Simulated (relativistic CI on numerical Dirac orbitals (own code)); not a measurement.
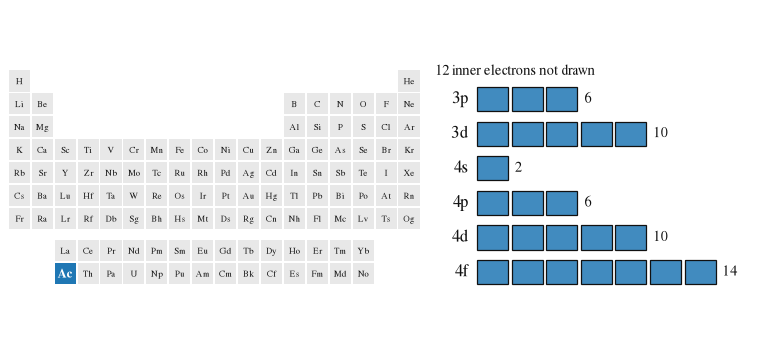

Left, the place of actinium in the periodic table; right, the outer shells of the leading configuration of the lowest level: a box for each of the 2l + 1 orbitals, shaded by the share of the shell that is filled, with the electron count at the right.

**Relativistic CI calculation, with input and output: Ac²⁹⁺**

System: Ac²⁹⁺.
Method: Dirac-Coulomb-Breit CI, KLI orbitals optimised for each configuration, model QED (radiative potential, 1s self-energy scaled to tabulated hydrogen-like ionisation energies) (relativistic CI on numerical Dirac orbitals, in-house).

The input:
```
atom Ac  Z=89  charge=29  electrons=60
nucleus A=227  rms_radius_fm=5.6697
hamiltonian dirac-coulomb  breit=on  qed=on  c_scale=1
orbitals kli  potential=per-configuration
slater_scale 1
correlation none
mixing on
configurations
  [Kr] 4d10 4f14
  [Kr] 4d10 4f13 5s
  [Kr] 4d10 4f12 5s2
  [Kr] 4d10 4f13 5p
  [Kr] 4d10 4f12 5s 5p
  [Kr] 4d10 4f12 5p2
  [Kr] 4d10 4f13 5d
  [Kr] 4d10 4f12 5s 5d
  [Kr] 4d9 4f13 5s2
  [Kr] 4d10 4f12 5p 5d
  [Kr] 4d9 4f14 5s
  [Kr] 4d10 4f13 5f
  [Kr] 4d9 4f13 5s 5p
  [Kr] 4d10 4f13 6s
  [Kr] 4d10 4f12 5d2
  [Kr] 4d9 4f14 5p
end
```

Hardware: 1 CPU thread, shared host.

The program writes its results to a structured record and prints no log; tables and figures of this report are taken from that record.

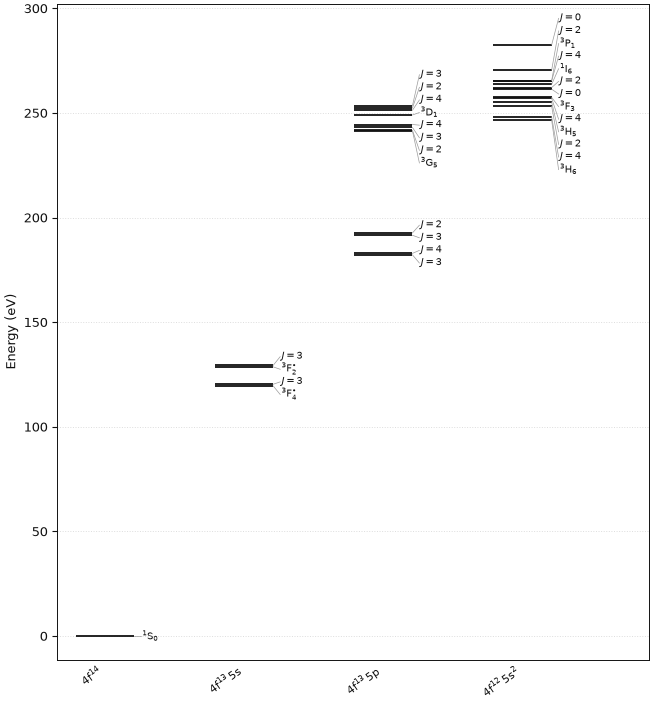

Level diagram of Ac²⁹⁺ (actinium, Z = 89). The lowest level is 4f¹⁴ ¹S₀. The first excited level, 4f¹³ 5s ³F°₄, lies at 120 eV. It is also the lowest level of opposite parity. The levels are close to jj coupling (mean leading weight 70 % in LS and 97 % in jj).

| Configuration | Level | E (eV) | Landé g | Lifetime (s; – stable or not computed) |
| --- | --- | --- | --- | --- |
| 4f¹⁴ | ¹S₀ | 0 | – | – |
| 4f¹³ 5s | ³F°₄ | 119.5 | 1.246 | – |
| 4f¹³ 5s | [(4f₇/₂)⁷ 5s] J = 3 | 120.4 | 1.038 | 2.6×10⁻¹ |
| 4f¹³ 5s | ³F°₂ | 128.7 | 0.661 | 1.8×10⁻⁴ |
| 4f¹³ 5s | [(4f₅/₂)⁵ 5s] J = 3 | 129.4 | 1.036 | 1.5×10⁻⁴ |
| 4f¹³ 5p | [(4f₇/₂)⁷ 5p₁/₂] J = 3 | 182.2 | 1.210 | 2.8×10⁻¹¹ |
| 4f¹³ 5p | [(4f₇/₂)⁷ 5p₁/₂] J = 4 | 182.9 | 1.075 | 2.8×10⁻¹¹ |
| 4f¹³ 5p | [(4f₅/₂)⁵ 5p₁/₂] J = 3 | 191.6 | 0.814 | 2.8×10⁻¹¹ |
| 4f¹³ 5p | [(4f₅/₂)⁵ 5p₁/₂] J = 2 | 192.7 | 0.898 | 2.7×10⁻¹¹ |
| 4f¹³ 5p | ³G₅ | 241.5 | 1.196 | 3.7×10⁻¹² |
| 4f¹³ 5p | [(4f₇/₂)⁷ 5p₃/₂] J = 2 | 241.7 | 1.071 | 3.8×10⁻¹² |
| 4f¹³ 5p | [(4f₇/₂)⁷ 5p₃/₂] J = 3 | 243.1 | 1.132 | 3.6×10⁻¹² |
| 4f¹³ 5p | [(4f₇/₂)⁷ 5p₃/₂] J = 4 | 244.5 | 1.177 | 3.5×10⁻¹² |
| 4f¹² 5s² | ³H₆ | 246.6 | 1.156 | 4.4×10⁻¹ |
| 4f¹² 5s² | [(4f₇/₂)⁶] J = 4 | 248.2 | 1.138 | 1.3×10⁻⁶ |
| 4f¹³ 5p | ³D₁ | 249.0 | 0.492 | 3.9×10⁻¹² |
| 4f¹³ 5p | [(4f₅/₂)⁵ 5p₃/₂] J = 4 | 251.3 | 1.035 | 3.7×10⁻¹² |
| 4f¹³ 5p | [(4f₅/₂)⁵ 5p₃/₂] J = 2 | 252.3 | 0.849 | 3.6×10⁻¹² |

Results in brief:

- outcome: converged
- lowest level: 4f¹⁴ ¹S₀
- first excited level: 4f¹³ 5s ³F°₄, 964,095 cm⁻¹
- ionisation energy: 1087.021 eV
- levels computed: 1948
- SCF iterations: 143
- wall time: 1.7 s

Notes:

Limits: only a limited list of configurations is included, so lower levels can be missing.
